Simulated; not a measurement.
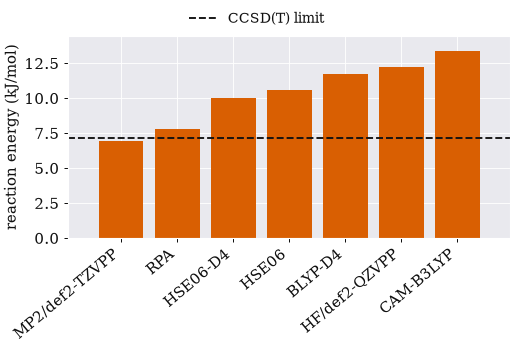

Electronic reaction energy of CH₄BClO (COBCl) + HBr (Br) → CH₄BBrO (COBBr) + HCl (Cl) (SMILES in brackets) at several levels (functionals in def2-TZVPP unless a basis is named), isolated molecules at PBE0-D4 triple-zeta geometries, minima by their frequencies, no zero-point or thermal terms. The line is frozen-core CCSD(T) at the basis limit (MP2 extrapolated from triple and quadruple zeta, plus CCSD(T) less MP2 in a smaller set). RPA holds a correlation term that converges slowly with the basis, so part of the distance to the limit is basis error. No dispersion term is added to HSE06 and CAM-B3LYP. The distance of MP2/def2-TZVPP to the limit includes basis error.

> Which level comes closest to the line (CCSD(T) limit), and which misses most?

Closest MP2/def2-TZVPP (7.0 kJ/mol), against 7.2 kJ/mol; farthest CAM-B3LYP (13.4 kJ/mol).

> Give the values.

```tsv
level	kJ/mol	less CCSD(T) limit
MP2/def2-TZVPP	7.0	−0.2
RPA	7.8	0.6
HSE06-D4	10.1	2.9
HSE06	10.6	3.5
BLYP-D4	11.8	4.6
HF/def2-QZVPP	12.3	5.1
CAM-B3LYP	13.4	6.2
CCSD(T) limit	7.2	0.0
```

Note: no scalar relativity up to krypton; outer-core shells are correlated without core-valence functions, which makes the correlated values less sure; one conformer of each flexible molecule.
